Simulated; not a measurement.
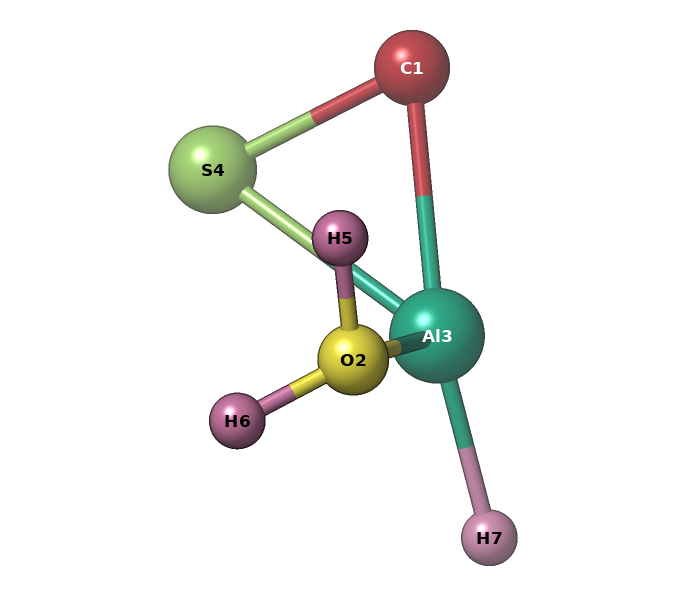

Al3 lies behind O2. The molecule seen a little off the O2–Al3 bond, O2 in front. Distant atoms are faded towards the background colour. Computed geometry: PBE-D4/def2-SVP optimisation. No frequency run is at hand to confirm it as a minimum.

> What is the torsion angle H5–O2–Al3–S4? The sign is positive where the front bond must turn clockwise to cover the back bond.

−59°, synclinal (gauche).

Cost: the calculation behind this (7 atoms in its input) needed 71 s of wall time on 2 threads of Arm Neoverse V1. The host was shared, so the time is rough. The program was a development build.
